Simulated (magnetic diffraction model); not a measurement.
# KNdTa₂O₇: nuclear and magnetic neutron lines

A calculated neutron powder pattern of KNdTa₂O₇, orthorhombic, space group Amm2 (No. 38), with a = 3.899 Å, b = 3.921 Å and c = 22.620 Å, at a wavelength of 2.41 Å. The crystal is hypothetical, and its magnetic structure is assumed: ferromagnetic order, moments of 1.8 μ_B on Nd along [1 0 1]; form factor of Nd³⁺. Intensities are relative to the strongest nuclear line (100).

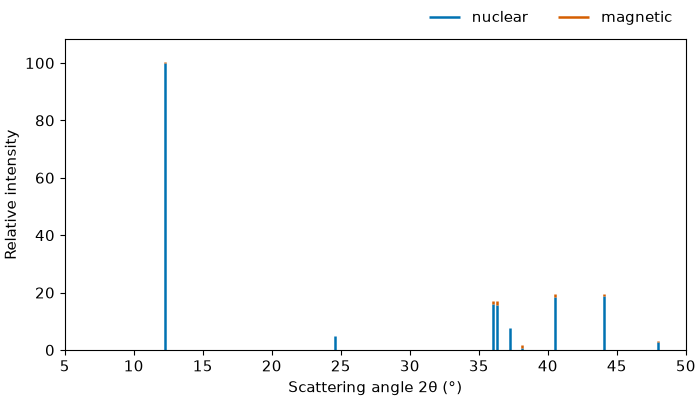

The magnetic cell is the crystal's own, so magnetic lines stand where its lattice allows nuclear ones. The magnetic part is strongest on 0 1 1 at 36.3°, where it makes up 10 % of the line.
